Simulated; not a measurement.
**CH6AuN: molecular dynamics**

Aim: follow the molecule's vibrations and see whether its bonds hold. The start is relaxed first. Runs: 100 steps of 0.5 fs under a Langevin thermostat at 1000 K; 40 steps of 3 fs under a Langevin thermostat at 100 K; 40 steps of 2.5 fs under a Langevin thermostat at 1000 K. SMILES of the start: [CH3][Au-][NH3+].

Method: RKS B3LYP-D4/def2-SVP.

## Step 1: The structure to begin with

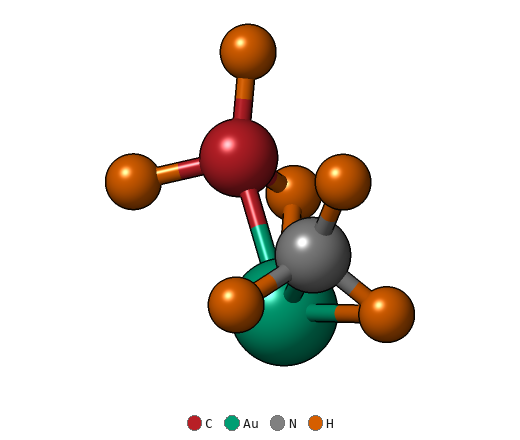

Start, viewed from a free direction; carbon red, gold teal, nitrogen grey, hydrogen orange.

As a file:

```xyz
9

C    -0.4730    0.9506   -0.7479
Au   -0.9938   -0.3612    0.3487
N     0.7105   -0.9055    0.6412
H    -1.3497    0.5724   -1.2411
H     0.1620    1.3805   -1.5600
H    -0.8217    1.8369   -0.0834
H     1.7460   -1.0620    0.3219
H     0.2930   -1.8113    0.5930
H     0.8152   -0.6466    1.7105
```

## Step 2: Preparing the start

Contents of input.yaml:

```yaml
crystal:
  periodic: [false, false, false]
  atoms:
    - { symbol: C, position_ang: [-0.473, 0.9506, -0.7479] }
    - { symbol: Au, position_ang: [-0.9938, -0.3612, 0.3487] }
    - { symbol: "N", position_ang: [0.7105, -0.9055, 0.6412] }
    - { symbol: H, position_ang: [-1.3497, 0.5724, -1.2411] }
    - { symbol: H, position_ang: [0.162, 1.3805, -1.56] }
    - { symbol: H, position_ang: [-0.8217, 1.8369, -0.0834] }
    - { symbol: H, position_ang: [1.746, -1.062, 0.3219] }
    - { symbol: H, position_ang: [0.293, -1.8113, 0.593] }
    - { symbol: H, position_ang: [0.8152, -0.6466, 1.7105] }
basis:
  gaussian: { orbitals: def2-SVP }
hamiltonian:
  xc: b3lyp
  dispersion: d4
relax:
  f_tol: 0.02
  max_steps: 40
scf:
  lower_state_search: "off"
output:
  orbitals: {}
```

Launch:

```console
$ dft run input.yaml --threads 1 --pin off --max-ram 2048MiB --backend cpu --events-out ev --progress --plain --runs-dir out
```

Standard output (excerpt; [...] marks lines left out):

```text
Warning: RAYON_NUM_THREADS=1 ignored (pool sized by the plan → 1); use --threads N
[...]
Functional definition: B3LYP
[...]
1033 factors; integrals over basis functions are off by at most 2.6e-4 eV
[...]
mean field -6310.01166081 eV, -231.8886514551 hartree, gradient 8.6e-6 eV, S^2 0.000000; 0 other end points of the search recorded, 0 dependent functions left out
[...]
reference -6310.01190722 eV, -231.8886605107 hartree; 19, 19 occupied and 71, 71 virtual orbitals, 1033 factors
relax step   1: F+E_penalty+E_count = -6310.27228422 eV  Δ(F+E_penalty+E_count) = +0.000e0 eV  max|allowed force component| = 1.402e1 eV/Å  Δτ_max = 0.0000 Å  (19 SCF iters, accepted)
[...]
relax step   3: F+E_penalty+E_count = -6316.26694896 eV  Δ(F+E_penalty+E_count) = -1.806e0 eV  max|allowed force component| = 1.743e0 eV/Å  Δτ_max = 0.1927 Å  (26 SCF iters, accepted)
[...]
relax step   5: F+E_penalty+E_count = -6317.45455265 eV  Δ(F+E_penalty+E_count) = -4.232e-1 eV  max|allowed force component| = 1.057e0 eV/Å  Δτ_max = 0.1949 Å  (21 SCF iters, accepted)
[...]
relax step   7: F+E_penalty+E_count = -6317.72431461 eV  Δ(F+E_penalty+E_count) = -8.195e-2 eV  max|allowed force component| = 1.649e-1 eV/Å  Δτ_max = 0.1999 Å  (21 SCF iters, accepted)
[...]
relax step   9: F+E_penalty+E_count = -6317.79804960 eV  Δ(F+E_penalty+E_count) = -4.368e-2 eV  max|allowed force component| = 7.507e-1 eV/Å  Δτ_max = 0.1945 Å  (22 SCF iters, accepted)
[...]
relax step  10: F+E_penalty+E_count = -6317.89685414 eV  Δ(F+E_penalty+E_count) = -9.880e-2 eV  max|allowed force component| = 6.727e-1 eV/Å  Δτ_max = 0.1929 Å  (22 SCF iters, accepted)
[...]
1031 factors; integrals over basis functions are off by at most 6.9e-4 eV
mean field -6317.80797760 eV, -232.1751608128 hartree, gradient 9.6e-7 eV, S^2 0.000000; 0 other end points of the search recorded, 0 dependent functions left out
[...]
reference -6317.80823083 eV, -232.1751701189 hartree; 19, 19 occupied and 71, 71 virtual orbitals, 1031 factors
```

## Step 3: The output, continued: start relaxed

The log, continued (excerpt; [...] marks lines left out):

```text
relax step  11: F+E_penalty+E_count = -6318.01346158 eV  Δ(F+E_penalty+E_count) = -1.166e-1 eV  max|allowed force component| = 5.049e-1 eV/Å  Δτ_max = 0.1947 Å  (24 SCF iters, accepted)
[...]
relax step  13: F+E_penalty+E_count = -6318.29142331 eV  Δ(F+E_penalty+E_count) = -1.591e-1 eV  max|allowed force component| = 6.486e-1 eV/Å  Δτ_max = 0.1970 Å  (19 SCF iters, accepted)
[...]
relax step  15: F+E_penalty+E_count = -6318.67158636 eV  Δ(F+E_penalty+E_count) = -2.070e-1 eV  max|allowed force component| = 7.488e-1 eV/Å  Δτ_max = 0.1952 Å  (18 SCF iters, accepted)
[...]
relax step  17: F+E_penalty+E_count = -6318.98174656 eV  Δ(F+E_penalty+E_count) = -1.085e-1 eV  max|allowed force component| = 1.127e-1 eV/Å  Δτ_max = 0.1999 Å  (18 SCF iters, accepted)
[...]
Atom 0 at    -1.043606     1.462213    -1.099864 Å, force    -0.002257     0.004108    -0.003531 eV/Å
Atom 1 at    -0.025897     0.047999    -0.041754 Å, force    -0.011003     0.012054    -0.008243 eV/Å
Atom 2 at     1.078262    -1.492345     1.110999 Å, force    -0.000611     0.000919    -0.001254 eV/Å
Atom 3 at    -1.956080     1.030501    -1.543889 Å, force    -0.000742     0.000026    -0.000285 eV/Å
Atom 4 at    -0.416887     1.862798    -1.914013 Å, force     0.001620    -0.000248    -0.000479 eV/Å
Atom 5 at    -1.338166     2.298609    -0.444269 Å, force    -0.000124     0.000238     0.000809 eV/Å
Atom 6 at     2.029153    -1.615390     0.757334 Å, force     0.005062    -0.004436     0.003054 eV/Å
Atom 7 at     0.612589    -2.400592     1.059566 Å, force     0.003882    -0.007093     0.005145 eV/Å
Atom 8 at     1.149131    -1.239992     2.098790 Å, force     0.004173    -0.005568     0.004783 eV/Å
Dipole moment:     0.585181    -0.816811     0.611211 e Å
Checks for a lower state left out: stability, starts, cluster_reference, orbital_swaps, neighbouring_geometries, increment
```

It took 56 s on 1 thread of Arm Neoverse V2, shared host; peak memory 0.16 GiB.

Step by step:

```csv
step,energy from step 1 (eV),largest force component (eV/Å)
1,0.0000,14.0235
2,-4.1888,6.1630
3,-5.9947,1.7427
4,-6.7591,1.0951
5,-7.1823,1.0567
6,-7.3701,0.4591
7,-7.4520,0.1649
8,-7.4821,0.5916
9,-7.5258,0.7507
10,-7.6246,0.6727
11,-7.7412,0.5049
12,-7.8600,0.6442
13,-8.0191,0.6486
14,-8.1923,0.6570
15,-8.3993,0.7488
16,-8.6010,0.4052
17,-8.7095,0.1127
18,-8.7294,0.1146
19,-8.7307,0.0121
```

Step 1 is the start.

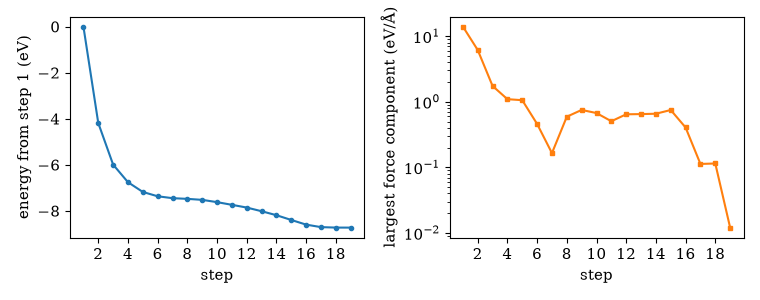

Energy and largest force along the relaxation.

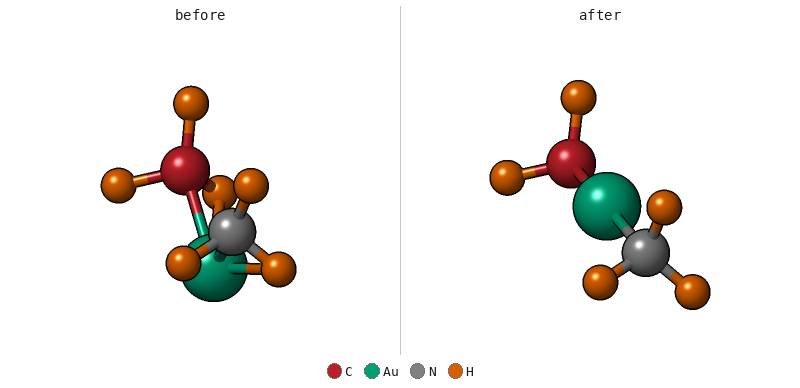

The structure before (left) and after (right), drawn at the same scale.

After: Bond lengths: C1–Au2 2.038 Å, Au2–N3 2.218 Å, C1–H4 1.103 Å, C1–H5 1.103 Å, C1–H6 1.103 Å, N3–H7 1.022 Å, N3–H8 1.022 Å, N3–H9 1.022 Å. Angles: C1–Au2–N3 179.9°, Au2–C1–H4 110.5°, Au2–C1–H5 110.6°, Au2–C1–H6 110.5°, H4–C1–H5 108.4°, H4–C1–H6 108.4°, H5–C1–H6 108.4°, Au2–N3–H7 111.5°, Au2–N3–H8 111.4°, Au2–N3–H9 111.4°, H7–N3–H8 107.4°, H7–N3–H9 107.4°, H8–N3–H9 107.4°.

Pairs that crossed the distance rule for bonds on the way: moved apart Au2–H4, Au2–H8.

## Step 4: Run 1

100 steps of 0.5 fs under a Langevin thermostat at 1000 K, from the relaxed start.

Contents of input.yaml:

```yaml
crystal:
  periodic: [false, false, false]
  atoms:
    - { symbol: C, position_ang: [-1.043606, 1.462213, -1.099864] }
    - { symbol: Au, position_ang: [-0.025897, 0.047999, -0.041754] }
    - { symbol: "N", position_ang: [1.078262, -1.492345, 1.110999] }
    - { symbol: H, position_ang: [-1.95608, 1.030501, -1.543889] }
    - { symbol: H, position_ang: [-0.416887, 1.862798, -1.914013] }
    - { symbol: H, position_ang: [-1.338166, 2.298609, -0.444269] }
    - { symbol: H, position_ang: [2.029153, -1.61539, 0.757334] }
    - { symbol: H, position_ang: [0.612589, -2.400592, 1.059566] }
    - { symbol: H, position_ang: [1.149131, -1.239992, 2.09879] }
basis:
  gaussian: { orbitals: def2-SVP }
hamiltonian:
  xc: b3lyp
  dispersion: d4
md:
  timestep: 0.5
  n_steps: 100
  ensemble: nvt_langevin
  temperature: 1000.0
  initial_velocities: maxwell_boltzmann
  seed: 138992
  friction: 0.5
scf:
  lower_state_search: "off"
```

Launch:

```console
$ dft run input.yaml --threads 1 --pin off --max-ram 2048MiB --backend cpu --events-out ev --progress --plain --runs-dir out
```

Standard output (excerpt; [...] marks lines left out):

```text
Warning: RAYON_NUM_THREADS=1 ignored (pool sized by the plan → 1); use --threads N
[...]
[... 1 set-up line as earlier in the session ...]
[...]
1019 factors; integrals over basis functions are off by at most 3.4e-4 eV
[...]
mean field -6318.78753465 eV, -232.2111588703 hartree, gradient 1.5e-6 eV, S^2 0.000000; 0 other end points of the search recorded, 0 dependent functions left out
[...]
reference -6318.78778166 eV, -232.2111679478 hartree; 19, 19 occupied and 71, 71 virtual orbitals, 1019 factors
md step     0: t =     0.00 fs  T =   888.9 K  F+E_penalty+E_count = -6319.00296739 eV  E_kin = 1.034080 eV  (15 SCF iters)
[...]
md step    12: t =     6.00 fs  T =   884.8 K  F+E_penalty+E_count = -6318.39399245 eV  E_kin = 1.029334 eV  (21 SCF iters, 3 dispersion substeps)
[...]
md step    24: t =    12.00 fs  T =   822.1 K  F+E_penalty+E_count = -6318.49843882 eV  E_kin = 0.956376 eV  (21 SCF iters, 3 dispersion substeps)
[...]
md step    36: t =    18.00 fs  T =  1239.0 K  F+E_penalty+E_count = -6318.27893188 eV  E_kin = 1.441434 eV  (21 SCF iters, 3 dispersion substeps)
[...]
md step    47: t =    23.50 fs  T =  1425.1 K  F+E_penalty+E_count = -6318.41882983 eV  E_kin = 1.657922 eV  (21 SCF iters, 3 dispersion substeps)
md step    48: t =    24.00 fs  T =   848.2 K  F+E_penalty+E_count = -6318.32740673 eV  E_kin = 0.986787 eV  (21 SCF iters, 3 dispersion substeps)
```

## Step 5: More of the same log: dynamics from the start

Output, continued (excerpt; [...] marks lines left out):

```text
md step    49: t =    24.50 fs  T =  1167.3 K  F+E_penalty+E_count = -6318.34027361 eV  E_kin = 1.358014 eV  (21 SCF iters, 3 dispersion substeps)
[...]
md step    62: t =    31.00 fs  T =   692.2 K  F+E_penalty+E_count = -6318.29507502 eV  E_kin = 0.805316 eV  (21 SCF iters, 3 dispersion substeps)
[...]
md step    75: t =    37.50 fs  T =  1316.0 K  F+E_penalty+E_count = -6318.41389471 eV  E_kin = 1.530944 eV  (21 SCF iters, 3 dispersion substeps)
[...]
md step    88: t =    44.00 fs  T =  1443.5 K  F+E_penalty+E_count = -6318.46316549 eV  E_kin = 1.679329 eV  (21 SCF iters, 3 dispersion substeps)
[...]
md step    99: t =    49.50 fs  T =   721.1 K  F+E_penalty+E_count = -6318.27712085 eV  E_kin = 0.838902 eV  (21 SCF iters, 3 dispersion substeps)
[...]
Atom 0 at    -1.032269     1.552228    -0.921573 Å, force    -2.371097    -0.154664    -1.785519 eV/Å
Atom 1 at    -0.021718     0.080670    -0.065893 Å, force     0.780259    -0.862991     1.039663 eV/Å
Atom 2 at     1.150585    -1.554357     1.128842 Å, force     0.285998     1.471574     0.761876 eV/Å
Atom 3 at    -2.080618     1.139417    -1.414604 Å, force     2.483183     0.913290     0.941141 eV/Å
Atom 4 at    -0.362978     1.980399    -1.777440 Å, force    -1.308390    -0.027644     1.590392 eV/Å
Atom 5 at    -1.377517     2.189261    -0.039920 Å, force     0.689612     0.051057    -1.309487 eV/Å
Atom 6 at     1.918214    -1.858800     0.549936 Å, force     0.912830     0.100186     0.136199 eV/Å
Atom 7 at     0.507256    -2.290872     1.038396 Å, force    -1.454248    -1.490985     0.141589 eV/Å
Atom 8 at     1.387931    -1.462699     2.152902 Å, force    -0.018146     0.000176    -1.515853 eV/Å
Dipole moment:     0.524941    -0.796148     0.532581 e Å
Checks for a lower state left out: stability, starts, cluster_reference, orbital_swaps, neighbouring_geometries, increment
```

Run time: 4.5 min. Hardware: 1 thread of Arm Neoverse V2, shared host; peak memory 0.15 GiB.

## Step 6: The trajectory

The trajectory, every 8 steps (energies from step 0):

```csv
time (fs),T (K),potential energy change (meV/atom)
0.0,889,0.0
4.0,669,65.2
8.0,915,68.3
12.0,822,56.1
16.0,898,84.0
20.0,883,75.7
24.0,848,75.1
28.0,591,93.5
32.0,1035,73.3
36.0,673,63.6
40.0,1553,49.2
44.0,1444,60.0
48.0,958,95.4
50.0,774,74.4
```

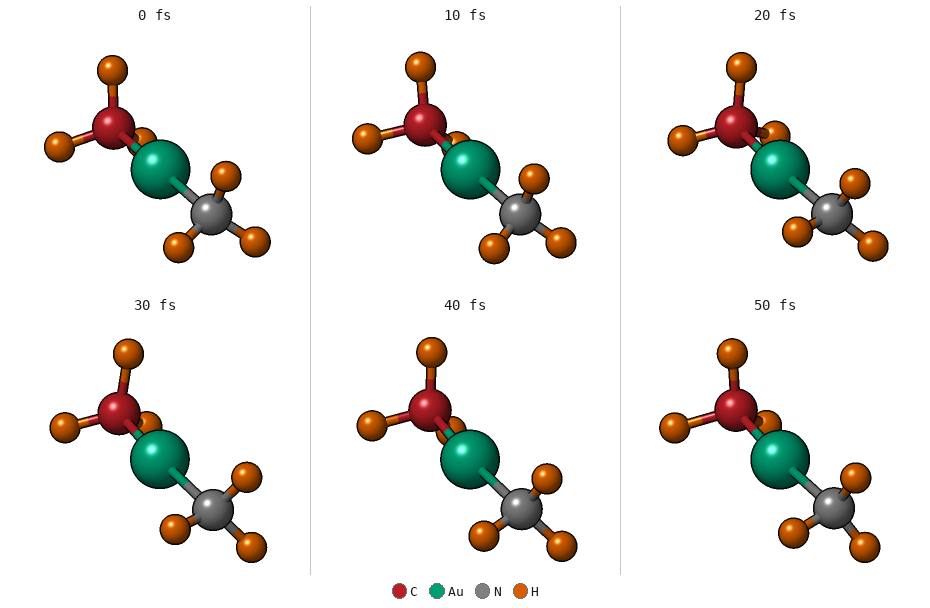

The system at six times, viewed from a free direction. Sticks join atoms within a bonding distance in each frame.

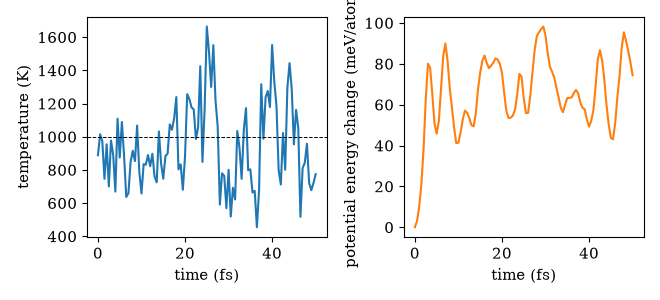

Time series of the run, each on its own scale. The dashed line is the set temperature.

## Step 7: Frames from the trajectory

Extended XYZ, with forces in eV/Å:

```xyz
9
time_fs=6.0 T=885 dE=0.6090
C    -1.017    1.474   -1.057   -0.786    0.927    2.850
Au   -0.018    0.056   -0.043   -0.461   -0.281    0.500
N     1.057   -1.457    1.078    1.194    0.031    2.733
H    -1.917    1.214   -1.523   -1.809   -1.304   -0.997
H    -0.357    1.722   -1.813    1.623    1.426   -1.890
H    -1.390    2.342   -0.416    1.093   -0.564   -0.507
H     1.964   -1.666    0.648    0.466    0.730    0.317
H     0.722   -2.401    1.077   -1.285   -0.926   -0.112
H     1.199   -1.298    2.171   -0.033   -0.039   -2.896
9
time_fs=12.5 T=898 dE=0.4800
C    -1.011    1.483   -0.991   -1.878    0.125   -0.457
Au   -0.018    0.067   -0.050   -0.088   -1.120    1.330
N     1.057   -1.475    1.133    1.707   -0.416   -2.080
H    -2.022    1.165   -1.421    1.432   -0.196   -0.311
H    -0.213    1.750   -1.686   -0.528    0.804   -0.821
H    -1.391    2.310   -0.377    0.780    0.401    0.375
H     2.041   -1.601    0.746   -1.366    0.206    0.776
H     0.679   -2.403    1.220   -0.539   -0.844   -0.568
H     1.118   -1.224    2.082    0.480    1.041    1.756
9
time_fs=19.0 T=833 dE=0.7386
C    -0.996    1.468   -1.040    1.216    3.014    0.472
Au   -0.030    0.071   -0.060    0.578   -1.339    1.099
N     1.087   -1.488    1.150    1.230    0.623    0.578
H    -1.926    1.132   -1.513    0.037    0.174   -0.321
H    -0.181    1.962   -1.739   -1.887   -0.749    0.777
H    -1.215    2.260   -0.186    0.057   -1.162   -1.712
H     2.025   -1.610    0.664   -1.659   -0.746    0.654
H     0.523   -2.296    1.387   -0.101   -1.220   -1.585
H     1.321   -1.373    2.141    0.531    1.404    0.037
9
time_fs=25.0 T=1664 dE=0.5691
C    -0.991    1.486   -0.962   -0.717   -0.041   -1.379
Au   -0.018    0.062   -0.070    1.046   -1.736    1.208
N     1.130   -1.537    1.115   -3.604   -0.406    3.318
H    -1.942    1.181   -1.460    0.183    0.358    0.647
H    -0.386    1.978   -1.697    0.730    0.214   -1.163
H    -1.009    2.223   -0.196   -1.132    1.116    1.071
H     1.882   -1.743    0.554    2.357   -1.292   -1.930
H     0.488   -2.380    1.317    1.396    1.347   -1.010
H     1.519   -1.367    2.067   -0.259    0.442   -0.761
9
time_fs=31.0 T=692 dE=0.7079
C    -0.945    1.497   -0.952   -3.133    0.575    4.197
Au   -0.019    0.060   -0.054    1.427   -2.145    1.359
N     1.154   -1.610    1.127    2.246    1.242   -0.210
H    -1.884    1.177   -1.391   -0.633   -0.020   -0.053
H    -0.358    1.884   -1.659    2.698    2.139   -3.258
H    -1.107    2.241   -0.051   -0.052   -0.834   -1.867
H     2.036   -1.818    0.550   -2.009   -0.333    0.695
H     0.508   -2.380    1.282    0.428   -0.432   -0.158
H     1.595   -1.326    2.036   -0.971   -0.191   -0.704
9
time_fs=37.5 T=1316 dE=0.5891
C    -0.962    1.563   -0.902    0.249    0.728   -2.788
Au   -0.018    0.074   -0.045    1.248   -1.136    1.159
N     1.149   -1.603    1.102    1.492    1.385   -1.016
H    -1.904    1.159   -1.276   -0.477   -0.181   -0.307
H    -0.381    1.929   -1.923   -1.253   -0.230    2.783
H    -1.272    2.272   -0.117    0.563    0.630   -0.430
H     2.044   -1.763    0.586   -1.198   -0.455   -0.099
H     0.519   -2.386    1.123    0.093   -0.777    0.154
H     1.534   -1.362    2.012   -0.717    0.036    0.545
9
time_fs=44.0 T=1444 dE=0.5398
C    -0.988    1.587   -0.897   -1.596   -2.100   -0.072
Au   -0.022    0.081   -0.050    1.136   -0.994    1.009
N     1.141   -1.531    1.126   -1.946   -1.748   -4.748
H    -1.919    1.146   -1.307   -0.185    0.386    0.324
H    -0.446    1.879   -1.743    1.209    1.355   -1.296
H    -1.158    2.245   -0.075   -0.270    1.335    0.354
H     1.977   -1.886    0.674    0.380    0.153   -0.383
H     0.509   -2.356    1.112    0.259    0.557    0.154
H     1.381   -1.390    2.021    1.013    1.054    4.657
9
time_fs=50.0 T=774 dE=0.6694
C    -1.032    1.552   -0.922   -2.371   -0.155   -1.786
Au   -0.022    0.081   -0.066    0.780   -0.863    1.040
N     1.151   -1.554    1.129    0.286    1.472    0.762
H    -2.081    1.139   -1.415    2.483    0.913    0.941
H    -0.363    1.980   -1.777   -1.308   -0.028    1.590
H    -1.377    2.189   -0.040    0.690    0.051   -1.310
H     1.918   -1.859    0.550    0.913    0.100    0.136
H     0.507   -2.291    1.038   -1.454   -1.491    0.142
H     1.388   -1.463    2.153   -0.018    0.000   -1.516
```

On run 1: Against a set 1000 K the second half averages 966 K with a spread of 305 K. A friction of 0.5 per fs wipes out velocities within 2 fs: the temperature is held, but the motion is overdamped and says nothing of rates. No bond forms or breaks.

## Step 8: Run 2

40 steps of 3 fs under a Langevin thermostat at 100 K, from the relaxed start.

Changes to input.yaml since step 4:

```diff
@@ -18,9 +18,9 @@
 md:
-  timestep: 0.5
-  n_steps: 100
+  timestep: 3.0
+  n_steps: 40
   ensemble: nvt_langevin
-  temperature: 1000.0
+  temperature: 100.0
   initial_velocities: maxwell_boltzmann
-  seed: 138992
-  friction: 0.5
+  seed: 715703
+  friction: 0.001
 scf:
```

Launch:

```console
$ dft run input.yaml --threads 1 --pin off --max-ram 2048MiB --backend cpu --events-out ev --progress --plain --runs-dir out
```

Standard output (excerpt; [...] marks lines left out):

```text
Warning: RAYON_NUM_THREADS=1 ignored (pool sized by the plan → 1); use --threads N
[...]
[... 1 set-up line as earlier in the session ...]
[...]
1019 factors; integrals over basis functions are off by at most 3.4e-4 eV
[...]
mean field -6318.78753465 eV, -232.2111588703 hartree, gradient 1.5e-6 eV, S^2 0.000000; 0 other end points of the search recorded, 0 dependent functions left out
[...]
reference -6318.78778166 eV, -232.2111679478 hartree; 19, 19 occupied and 71, 71 virtual orbitals, 1019 factors
md step     0: t =     0.00 fs  T =    88.9 K  F+E_penalty+E_count = -6319.00296739 eV  E_kin = 0.103408 eV  (15 SCF iters)
[...]
md step    10: t =    30.00 fs  T =    70.6 K  F+E_penalty+E_count = -6318.79795902 eV  E_kin = 0.082141 eV  (19 SCF iters, 5 dispersion substeps)
[...]
md step    20: t =    60.00 fs  T =   107.6 K  F+E_penalty+E_count = -6316.91709565 eV  E_kin = 0.125149 eV  (20 SCF iters, 9 dispersion substeps)
[...]
Atom 0 at    -3.524377     3.958595     6.268149 Å, force     0.000868    -0.001423    -0.000591 eV/Å
Atom 1 at    -0.000668     0.034137    -0.002420 Å, force     1.358254    -2.236432    -0.103605 eV/Å
Atom 2 at    -0.646666    -2.183447    -1.152293 Å, force     0.518337     1.980457     1.012841 eV/Å
Atom 3 at   -13.907240    -6.903847   -12.771525 Å, force     0.001666     0.000405     0.001080 eV/Å
Atom 4 at    34.916266   -17.368728   -77.899859 Å, force    -0.000030     0.000032     0.000127 eV/Å
Atom 5 at     2.165620    -0.177271     1.036020 Å, force    -1.887310     0.234049    -0.864504 eV/Å
Atom 6 at     7.607304    -2.648521     0.233415 Å, force    -0.001933     0.000126    -0.000570 eV/Å
Atom 7 at    -0.603853    -3.185704     5.256059 Å, force     0.010210     0.022878    -0.044522 eV/Å
Atom 8 at    17.701187     8.702331    23.520686 Å, force    -0.000061    -0.000092    -0.000255 eV/Å
Dipole moment:    -1.096280     0.976067     1.409585 e Å
Checks for a lower state left out: stability, starts, cluster_reference, orbital_swaps, neighbouring_geometries, increment
```

Run time: 2.3 min. Hardware: 1 thread of Arm Neoverse V2, shared host; peak memory 0.18 GiB.

[end of part 1 of 2]
